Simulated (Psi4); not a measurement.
# Si2H5 (SMILES [SiH2][SiH3]): UB3LYP/def2-SVPD

What is the vertical ionisation energy of Si2H5 at UB3LYP/def2-SVPD? 

The results are computed with Psi4 1.11.

1 further run of the same task is left out (set aside as unsound or not needed).

## Step 1: Starting point

Si2H5 has 7 atoms, charge 0, and is taken as a doublet. SMILES: `[SiH2][SiH3]`. The shape is that of a PBE0-D4/def2-TZVP optimisation.

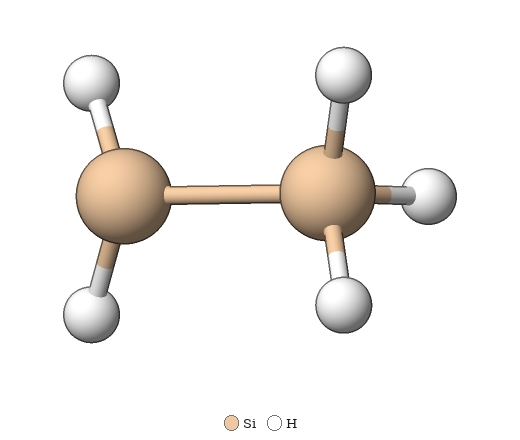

Viewed from a chosen angle; silicon light orange, hydrogen white.

## Step 2: Energy and forces at UB3LYP/def2-SVPD

Contents of calc.dat:

```
memory 1600 MB

molecule system {
  0 2
  Si
  Si 1 R2
  H 1 R3 2 A3
  H 1 R4 3 A4 2 D4
  H 2 R5 1 A5 4 D5
  H 2 R6 5 A6 1 D6
  H 2 R7 5 A7 6 D7

  R2 = 2.32444
  R3 = 1.488519
  A3 = 114.52243
  R4 = 1.488478
  A4 = 109.94172
  D4 = -130.59822
  R5 = 1.486639
  A5 = 108.96684
  D5 = -56.24176
  R6 = 1.48994
  A6 = 108.53496
  D6 = -123.05805
  R7 = 1.48669
  A7 = 109.0627
  D7 = -118.06565
  units angstrom
  symmetry c1
}

set {
  reference uks
  puream true
  e_convergence 1e-09
  d_convergence 1e-08
  scf_type pk
  dft_radial_points 99
  dft_spherical_points 590
  maxiter 200
}

result, w = gradient("b3lyp/def2-SVPD", return_wfn=True)
oeprop(w, "MULLIKEN_CHARGES", "LOWDIN_CHARGES", "QUADRUPOLE")
print_variables()
```

The run is started by

```
$ psi4 -n 1 calc.dat calc.out
```

calc.out:

```text
[...]
  Running in c1 symmetry.
[...]
  Nuclear repulsion =   82.797395507358075
[...]
  Multiplicity = 2
[...]
  Nalpha       = 17
  Nbeta        = 16
[...]
    Number of basis functions: 88
[...]
   @UKS iter   1:  -581.74491946923376   -4.13352e-01   2.63519e-03 DIIS/ADIIS
[...]
   @UKS iter  11:  -581.79146193918780   -3.63798e-12   4.62101e-09 DIIS
[...]
   @S^2 Observed:                7.527199758E-01
[...]
    Orbital Energies [Eh]
    ---------------------
    Alpha Occupied:
       1A    -66.120588     2A    -66.119834     3A     -5.290160
       4A     -5.288311     5A     -3.655978     6A     -3.650446
       7A     -3.650055     8A     -3.649775     9A     -3.649708
      10A     -3.649607    11A     -0.570754    12A     -0.502559
      13A     -0.371698    14A     -0.361126    15A     -0.347298
      16A     -0.314737    17A     -0.217300
    Alpha Virtual:
      18A      0.001359    19A      0.003010    20A      0.005891
      21A      0.024710    22A      0.039503    23A      0.040300
      24A      0.064414    25A      0.079778    26A      0.113429
[...]
  @UKS Final Energy:  -581.79146193918780
   => Energetics <=
    Nuclear Repulsion Energy =             82.7973955073580754
    One-Electron Energy =                -969.5625559618082434
    Two-Electron Energy =                 340.1540058388619627
    DFT Exchange-Correlation Energy =     -35.1803073235996209
    Empirical Dispersion Energy =           0.0000000000000000
    VV10 Nonlocal Energy =                  0.0000000000000000
    Total Energy =                       -581.7914619391879114
[...]
  -Total Gradient:
     Atom            X                  Y                   Z
    ------   -----------------  -----------------  -----------------
       1        0.001756939371     0.000829220426     0.002760564925
       2        0.000038058482     0.000014216213    -0.001869006513
       3       -0.000244925240    -0.001617078887     0.000735445023
       4       -0.001434227073     0.000815635696     0.000735818386
       5        0.000104039934     0.001384758504    -0.000760423154
       6       -0.001358750111    -0.000660967627    -0.000857944878
       7        0.001138971456    -0.000765753923    -0.000744088293
[...]
 Multipole Moments:
 ------------------------------------------------------------------------------------
     Multipole            Electronic (a.u.)      Nuclear  (a.u.)        Total (a.u.)
 ------------------------------------------------------------------------------------
 L = 1.  Multiply by 2.5417464519 to convert [e a0] to [Debye]
 Dipole X            :         -0.8692381            0.8712232            0.0019851
 Dipole Y            :         -0.4203539            0.4214307            0.0010768
 Dipole Z            :         -1.2436119            1.2619846            0.0183727
 Magnitude           :                                                    0.0185110
 L = 2.  Multiply by 1.3450342976 to convert [e a0^2] to [Debye ang]
 Quadrupole XX       :        -37.4404959           14.3499200          -23.0905758
 Quadrupole XY       :          3.1573165           -3.2595071           -0.1021906
[...]
  Mulliken Charges: (a.u.)
   Center  Symbol    Alpha    Beta     Spin     Total
       1    SI     7.64848  6.64155  1.00693 -0.29003
       2    SI     7.30153  7.29648  0.00505 -0.59800
       3     H     0.41153  0.43420 -0.02267  0.15428
       4     H     0.41150  0.43417 -0.02267  0.15433
       5     H     0.40240  0.40405 -0.00166  0.19355
       6     H     0.42214  0.38552  0.03661  0.19234
       7     H     0.40243  0.40403 -0.00160  0.19354
   Total alpha = 17.00000, Total beta = 16.00000, Total charge =  0.00000
  Lowdin Charges: (a.u.)
[...]
```

Wall time 19 s (1 thread of Intel Xeon 6975P-C (Granite Rapids), shared host); peak memory 0.78 GiB.

## Step 3: The singlet cation, same level

Contents of h5si2.xyz:

```xyz
7
H5Si2
Si    -0.209600    -1.361200    -0.191100
Si     0.357900     0.889200    -0.062000
H     -0.002600    -2.123900     1.070300
H     -1.573600    -1.624600    -0.725600
H      0.210000     1.502800    -1.408000
H     -0.495800     1.643100     0.898600
H      1.774900     1.006800     0.372200
```

Contents of h5si2.py:

```python
import psi4

psi4.set_memory('1600 MB')
psi4.set_num_threads(1)
psi4.set_output_file('run.log', False)

with open('h5si2.xyz') as f:
    atoms = ''.join(f.readlines()[2:])
m = psi4.geometry('1 1\n' + atoms + 'symmetry c1')

psi4.set_options({
    'basis': 'def2-SVPD',
    'puream': True,
    'e_convergence': 1e-09,
    'd_convergence': 1e-08,
    'scf_type': 'pk',
    'dft_radial_points': 99,
    'dft_spherical_points': 590,
})

energy_value, wavefunction = psi4.gradient('B3LYP', molecule=m, return_wfn=True)
psi4.oeprop(wavefunction, 'MULLIKEN_CHARGES', 'DIPOLE', 'LOWDIN_CHARGES', title='B3LYP')
print('gradient / Eh bohr^-1')
print(energy_value.np.round(6))
print(f'energy = {wavefunction.energy():.10f} Eh')
```

The run is started by

```
$ python h5si2.py
```

run.log:

```text
[...]
  Running in c1 symmetry.
[...]
  Nuclear repulsion =   82.797384022765954
[...]
  Multiplicity = 1
[...]
  Nalpha       = 16
  Nbeta        = 16
[...]
    Number of basis functions: 88
[...]
   @RKS iter   1:  -581.44763844353452   -1.16070e-01   2.27393e-03 ADIIS/DIIS
[...]
   @RKS iter  10:  -581.48602716451705   -2.31921e-11   9.26825e-09 DIIS
[...]
    Orbital Energies [Eh]
    ---------------------
    Doubly Occupied:
       1A    -66.419603     2A    -66.323695     3A     -5.584413
       4A     -5.492958     5A     -3.952982     6A     -3.942131
       7A     -3.941666     8A     -3.856510     9A     -3.853557
      10A     -3.853052    11A     -0.796918    12A     -0.716780
      13A     -0.602111    14A     -0.556302    15A     -0.538397
      16A     -0.536055
[...]
  @RKS Final Energy:  -581.48602716451705
   => Energetics <=
    Nuclear Repulsion Energy =             82.7973840227659537
    One-Electron Energy =                -961.7162120185131471
    Two-Electron Energy =                 332.3898605164234823
    DFT Exchange-Correlation Energy =     -34.9570596851933573
    Empirical Dispersion Energy =           0.0000000000000000
    VV10 Nonlocal Energy =                  0.0000000000000000
    Total Energy =                       -581.4860271645170542
[...]
  -Total Gradient:
     Atom            X                  Y                   Z
    ------   -----------------  -----------------  -----------------
       1        0.030846868573    -0.012107224761    -0.030395061104
       2       -0.027450682719    -0.028369242068     0.016178927443
       3       -0.008847547513     0.010579747225     0.007704906552
       4       -0.006009413088     0.009681080911     0.010942618765
       5        0.002028335883     0.004102186882     0.000536266168
       6        0.008506779691     0.011658083220    -0.004233583609
       7        0.000925865508     0.004455837946    -0.000734149800
[...]
 Multipole Moments:
 ------------------------------------------------------------------------------------
     Multipole            Electronic (a.u.)      Nuclear  (a.u.)        Total (a.u.)
 ------------------------------------------------------------------------------------
 L = 1.  Multiply by 2.5417464519 to convert [e a0] to [Debye]
 Dipole X            :          0.2191767           -0.3934292           -0.1742524
 Dipole Y            :         -2.4617229            1.3612984           -1.1004246
 Dipole Z            :         -0.8751225            0.7220243           -0.1530981
 Magnitude           :                                                    1.1246053
[...]
  Mulliken Charges: (a.u.)
   Center  Symbol    Alpha    Beta     Spin     Total
       1    SI     6.89053  6.89053  0.00000  0.21894
       2    SI     7.24629  7.24629  0.00000 -0.49258
       3     H     0.38349  0.38349  0.00000  0.23302
       4     H     0.38346  0.38346  0.00000  0.23308
       5     H     0.36590  0.36590  0.00000  0.26819
       6     H     0.36442  0.36442  0.00000  0.27116
       7     H     0.36590  0.36590  0.00000  0.26819
   Total alpha = 16.00000, Total beta = 16.00000, Total charge =  1.00000
  Lowdin Charges: (a.u.)
[...]
```

On the terminal:

```text
gradient / Eh bohr^-1
[[ 0.030847 -0.012107 -0.030395]
 [-0.027451 -0.028369  0.016179]
 [-0.008848  0.01058   0.007705]
 [-0.006009  0.009681  0.010943]
 [ 0.002028  0.004102  0.000536]
 [ 0.008507  0.011658 -0.004234]
 [ 0.000926  0.004456 -0.000734]]
energy = -581.4860271645 Eh
```

It took 14 s on 1 thread of Intel Xeon 6975P-C (Granite Rapids), shared host; peak memory 0.78 GiB.

## Step 4: Summary of results

At UB3LYP/def2-SVPD:

| quantity | value |
| --- | --- |
| doublet Si2H5: total energy | -581.79146 Eh |
| doublet Si2H5: dipole moment | 0.05 D |
| doublet Si2H5: HOMO energy (highest over α and β) | -5.91 eV |
| doublet Si2H5: LUMO energy (lowest over α and β) | -3.02 eV |
| doublet Si2H5: ⟨S²⟩ | 0.753 |
| doublet Si2H5: largest force on an atom | 0.174 eV/Å |
| singlet cation: total energy | -581.48603 Eh |
| singlet cation: HOMO energy | -14.59 eV |
| singlet cation: LUMO energy | -10.59 eV |
| singlet cation: HOMO–LUMO gap | 4.00 eV |
| singlet cation: largest force on an atom | 2.312 eV/Å |
| vertical ionisation energy (to the singlet cation) | 8.311 eV |

**Reading.** The vertical ionisation energy comes to 8.31 eV (192 kcal/mol). Only the singlet of the ionised species was computed; a triplet could lie lower. Mulliken charges (doublet Si2H5) run from -0.60 on Si2 to +0.19 on H5; in a basis this large or diffuse they mean little.
